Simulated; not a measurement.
# Transmission: Ga chain with one Sn atom in line

The transmission of a Ga chain with one Sn atom in line, at zero bias (PBE). The grey steps count the channels that the perfect lead has open at each energy, the most that could pass. Spin–orbit coupling is left out. Both spins are treated alike.

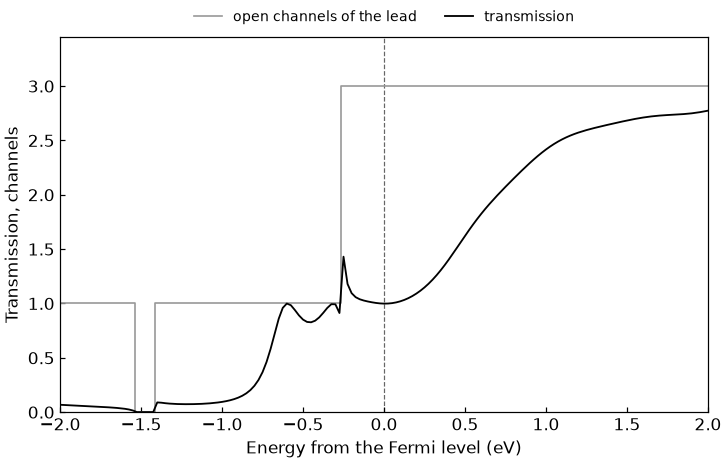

At the Fermi level the lead offers three channels for each spin, of which 0.998 gets through. That makes a conductance of 0.998 G₀ (G₀ = 2e²/h). The leads are straight, evenly spaced chains, which a free chain of such atoms needn't be. Between the leads the chain isn't straight: an atom stands 0.9 Å off the axis.

Unless a measurement is named, the values are calculated.

Measured cost: 61 s on 4 threads of Intel Xeon Platinum 8488C (Sapphire Rapids), shared host (SCF and transmission, PBE, Ga12Sn, 13 atoms, k-mesh 1×1×3, cutoff 420 eV).
